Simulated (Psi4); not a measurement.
# USVWN5/def2-SVP (core potential) run of SnH2ClO2 (SMILES [OH][Sn]([OH])[Cl])

What is the vertical doublet–quartet gap of SnH2ClO2 at USVWN5/def2-SVP (core potential)? Input form: a Python script.

Program for the calculation: Psi4 1.11.

2 further runs of the same task are left out: 2 that didn't finish.

## Step 1: The structure to begin with

The species is SnH2ClO2 (6 atoms), meant as a doublet with charge 0. As SMILES, `[OH][Sn]([OH])[Cl]`. Geometry: relaxed at PBE0-D4/def2-TZVP. This is one conformer, not always the lowest.

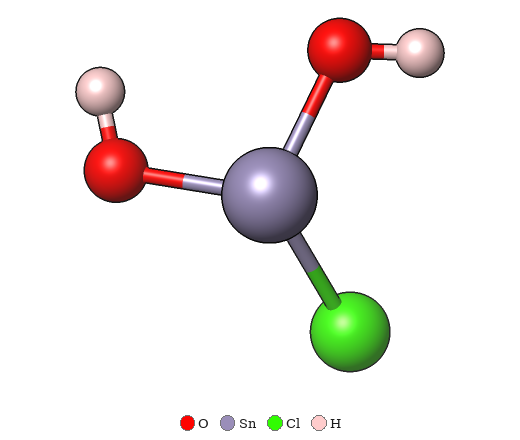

The structure, seen from a chosen angle (oxygen red, tin purple, chlorine green, hydrogen pink).

## Step 2: Energy and gradient at USVWN5/def2-SVP (core potential)

The input, clh2o2sn.py:

```python
import psi4

psi4.set_memory(1600000000)
psi4.set_num_threads(1)
psi4.set_output_file('run.log', False)

mol = psi4.geometry("""
0 2
O     -0.447400     1.400500    -0.158300
Sn     0.371800    -0.318200    -0.659700
O      1.256500    -0.847900     1.007700
Cl    -1.328200    -1.877100    -1.106600
H     -1.182700     1.666400    -0.718500
H      1.372100    -0.087800     1.589200
symmetry c1
no_reorient
no_com
""")

options = {'basis': 'def2-SVP', 'reference': 'uks', 'puream': True, 'e_convergence': 1e-09, 'd_convergence': 1e-08, 'scf_type': 'pk', 'dft_radial_points': 99, 'dft_spherical_points': 590, 'maxiter': 100}
psi4.set_options(options)

e, wfn = psi4.gradient('scf', dft_functional={"name": "SVWN5", "x_functionals": {"LDA_X": {}}, "c_functionals": {"LDA_C_VWN": {}}}, return_wfn=True)
psi4.oeprop(wfn, 'LOWDIN_CHARGES', 'WIBERG_LOWDIN_INDICES', 'MULLIKEN_CHARGES', title='SCF')
print('gradient / Eh bohr^-1')
print(e.np.round(6))
print(f'energy = {wfn.energy():.10f} Eh')
```

Launch:

```sh
$ python clh2o2sn.py
```

run.log:

```text
[...]
    !!!  WARNING: ECP capability is in beta. Please check occupations closely.  !!!
[...]
  Running in c1 symmetry.
[...]
  Nuclear repulsion =  256.603148415413614
[...]
  Multiplicity = 2
[...]
  Nalpha       = 29
  Nbeta        = 28
[...]
    Number of basis functions: 82
[...]
   @UKS iter   1:  -822.57420836737231   -1.02377e+00   1.30307e-02 DIIS/ADIIS
[...]
   @UKS iter  14:  -823.03950047338185   -1.59162e-12   4.80627e-09 DIIS
[...]
   @S^2 Observed:                7.509303063E-01
[...]
    Orbital Energies [Eh]
    ---------------------
    Alpha Occupied:
       1A   -100.262927     2A    -18.619702     3A    -18.617410
       4A     -9.125566     5A     -6.990726     6A     -6.982284
       7A     -6.981968     8A     -4.905499     9A     -3.290943
      10A     -3.289154    11A     -3.288411    12A     -0.984952
      13A     -0.976376    14A     -0.965431    15A     -0.962587
      16A     -0.962311    17A     -0.879565    18A     -0.856451
      19A     -0.726448    20A     -0.497269    21A     -0.437535
      22A     -0.382983    23A     -0.323514    24A     -0.312652
      25A     -0.304340    26A     -0.280670    27A     -0.274812
      28A     -0.269371    29A     -0.212403
    Alpha Virtual:
[...]
  @UKS Final Energy:  -823.03950047338185
   => Energetics <=
    Nuclear Repulsion Energy =            256.6031484154136137
    One-Electron Energy =               -1731.9095259759169494
    Two-Electron Energy =                 713.6090233278963524
    DFT Exchange-Correlation Energy =     -61.3421462407749587
    Empirical Dispersion Energy =           0.0000000000000000
    VV10 Nonlocal Energy =                  0.0000000000000000
    Total Energy =                       -823.0395004733818496
[...]
 Multipole Moments:
 ------------------------------------------------------------------------------------
     Multipole            Electronic (a.u.)      Nuclear  (a.u.)        Total (a.u.)
 ------------------------------------------------------------------------------------
 L = 1.  Multiply by 2.5417464519 to convert [e a0] to [Debye]
 Dipole X            :         14.7659723          -14.6219449            0.1440274
 Dipole Y            :         63.0285536          -62.1940993            0.8344543
 Dipole Z            :         48.1612368          -48.4898055           -0.3285687
 Magnitude           :                                                    0.9083035
[...]
  -Total Gradient:
     Atom            X                  Y                   Z
    ------   -----------------  -----------------  -----------------
       1       -0.008754911585    -0.004395529526    -0.013679012626
       2       -0.004556465831     0.000736800111     0.012298133616
       3       -0.002272535761     0.016445097866     0.000008257976
       4        0.004862374094     0.004671850393     0.000754579946
       5        0.012508317978    -0.003995904319     0.010068265190
       6       -0.001804444051    -0.013449383677    -0.009393749869
[...]
  Mulliken Charges: (a.u.)
   Center  Symbol    Alpha    Beta     Spin     Total
       1     O     4.28540  4.12187  0.16353 -0.40728
       2    SN    10.95092 10.45359  0.49733  0.59549
       3     O     4.27571  4.11792  0.15779 -0.39363
       4    CL     8.69695  8.51953  0.17742 -0.21649
       5     H     0.39500  0.39556 -0.00057  0.20944
       6     H     0.39601  0.39152  0.00449  0.21247
   Total alpha = 29.00000, Total beta = 28.00000, Total charge = -0.00000
  Lowdin Charges: (a.u.)
   Center  Symbol    Alpha    Beta     Spin     Total
[...]
```

On the terminal:

```text
gradient / Eh bohr^-1
[[-8.7550e-03 -4.3960e-03 -1.3679e-02]
 [-4.5560e-03  7.3700e-04  1.2298e-02]
 [-2.2730e-03  1.6445e-02  8.0000e-06]
 [ 4.8620e-03  4.6720e-03  7.5500e-04]
 [ 1.2508e-02 -3.9960e-03  1.0068e-02]
 [-1.8040e-03 -1.3449e-02 -9.3940e-03]]
energy = -823.0395004734 Eh
```

Run time: 13 s. Hardware: 1 thread of Intel Xeon 6975P-C (Granite Rapids), shared host; peak memory 0.45 GiB.

## Step 3: The quartet

The input, job.py:

```python
import psi4

psi4.set_memory(1600000000)
psi4.set_num_threads(1)
psi4.set_output_file('output.dat', False)

geom = psi4.geometry("""
0 4
O     -0.84546347     2.64656144    -0.29914365
Sn     0.70260017    -0.60131085    -1.24665232
O      2.37444088    -1.60229878     1.90427702
Cl    -2.50993424    -3.54720491    -2.09117093
H     -2.23497909     3.14903961    -1.35776822
H      2.59289322    -0.16591795     3.00315276
units au
symmetry c1
no_reorient
no_com
""")

psi4.set_options({
    'basis': 'def2-SVP',
    'reference': 'uks',
    'puream': True,
    'e_convergence': 1e-09,
    'd_convergence': 1e-06,
    'scf_type': 'pk',
    'dft_radial_points': 99,
    'dft_spherical_points': 590,
    'maxiter': 100,
    'soscf': True,
    'soscf_start_convergence': 0.001,
})

e, wfn = psi4.gradient("scf", dft_functional={"name": "SVWN5", "x_functionals": {"LDA_X": {}}, "c_functionals": {"LDA_C_VWN": {}}}, molecule=geom, return_wfn=True)
psi4.oeprop(wfn, "DIPOLE", "QUADRUPOLE", "MAYER_INDICES")
print('gradient / Eh bohr^-1')
print(e.np.round(6))
print(f'energy = {wfn.energy():.10f} Eh')
```

Launch:

```sh
$ python job.py
```

output.dat:

```text
[...]
    !!!  WARNING: ECP capability is in beta. Please check occupations closely.  !!!
[...]
  Running in c1 symmetry.
[...]
  Nuclear repulsion =  256.603148435302217
[...]
  Multiplicity = 4
[...]
  Nalpha       = 30
  Nbeta        = 27
[...]
    Number of basis functions: 82
[...]
   @UKS iter   1:  -822.04334547680128   -5.16726e-01   1.49697e-02 ADIIS/DIIS
[...]
   @UKS iter  48:  -822.80543880822825   -7.78527e-10   2.63277e-07 SOKS, nmicro=conv
[...]
   @S^2 Observed:                3.752340167E+00
[...]
    Orbital Energies [Eh]
    ---------------------
    Alpha Occupied:
       1A   -100.287964     2A    -18.669182     3A    -18.658027
       4A     -9.151027     5A     -7.014076     6A     -7.012149
       7A     -7.006056     8A     -4.895025     9A     -3.282294
      10A     -3.279585    11A     -3.275630    12A     -0.988773
      13A     -0.975014    14A     -0.957846    15A     -0.954294
      16A     -0.951144    17A     -0.912310    18A     -0.887683
      19A     -0.750464    20A     -0.520137    21A     -0.470130
      22A     -0.407571    23A     -0.354234    24A     -0.349845
      25A     -0.345946    26A     -0.325078    27A     -0.312336
      28A     -0.299851    29A     -0.227518    30A     -0.048159
    Alpha Virtual:
[...]
  @UKS Final Energy:  -822.80543880822825
   => Energetics <=
    Nuclear Repulsion Energy =            256.6031484353022165
    One-Electron Energy =               -1730.9004745797001306
    Two-Electron Energy =                 712.7645362881229403
    DFT Exchange-Correlation Energy =     -61.2726489519533644
    Empirical Dispersion Energy =           0.0000000000000000
    VV10 Nonlocal Energy =                  0.0000000000000000
    Total Energy =                       -822.8054388082282458
[...]
  -Total Gradient:
     Atom            X                  Y                   Z
    ------   -----------------  -----------------  -----------------
       1       -0.051665482124    -0.037125896780    -0.060619123381
       2       -0.005235659584    -0.003847148831     0.034994576552
       3       -0.018050726817     0.037199613173    -0.016110502478
       4        0.018767281626     0.040012832866     0.011071783720
       5        0.056394070897    -0.015460574214     0.046025324735
       6       -0.000226817375    -0.020764597535    -0.015303677446
[...]
 Multipole Moments:
 ------------------------------------------------------------------------------------
     Multipole            Electronic (a.u.)      Nuclear  (a.u.)        Total (a.u.)
 ------------------------------------------------------------------------------------
 L = 1.  Multiply by 2.5417464519 to convert [e a0] to [Debye]
 Dipole X            :         14.2505725          -14.6219449           -0.3713724
 Dipole Y            :         60.2861600          -62.1940992           -1.9079392
 Dipole Z            :         47.8367793          -48.4898053           -0.6530261
 Magnitude           :                                                    2.0505103
 L = 2.  Multiply by 1.3450342976 to convert [e a0^2] to [Debye ang]
 Quadrupole XX       :       -214.9172448          180.4967726          -34.4204722
 Quadrupole XY       :        -81.1582310           86.2553605            5.0971295
[...]
```

On the terminal:

```text
gradient / Eh bohr^-1
[[-0.051665 -0.037126 -0.060619]
 [-0.005236 -0.003847  0.034995]
 [-0.018051  0.0372   -0.016111]
 [ 0.018767  0.040013  0.011072]
 [ 0.056394 -0.015461  0.046025]
 [-0.000227 -0.020765 -0.015304]]
energy = -822.8054388082 Eh
```

It took 81 s on 1 thread of Intel Xeon 6975P-C (Granite Rapids), shared host; peak memory 0.46 GiB.

## Step 4: What came out

Level: USVWN5/def2-SVP (core potential).

```
                                        quantity          value
                           doublet: total energy  -823.03950 Eh
                          doublet: dipole moment         2.31 D
     doublet: HOMO energy (highest over α and β)       -5.78 eV
      doublet: LUMO energy (lowest over α and β)       -5.16 eV
                                   doublet: ⟨S²⟩          0.751
               doublet: largest force on an atom     0.865 eV/Å
                           quartet: total energy  -822.80544 Eh
                          quartet: dipole moment         5.21 D
     quartet: HOMO energy (highest over α and β)       -1.31 eV
                                   quartet: ⟨S²⟩          3.752
               quartet: largest force on an atom     4.519 eV/Å
vertical energy of the quartet above the doublet       6.369 eV
```

In words: At this shape the quartet lies 6.37 eV (615 kJ/mol) above the doublet. The largest force (doublet) is 0.87 eV/Å: the shape isn't a stationary point for this species at this level. Mulliken charges (doublet) run from -0.41 on O1 to +0.60 on Sn2; they depend strongly on the basis.
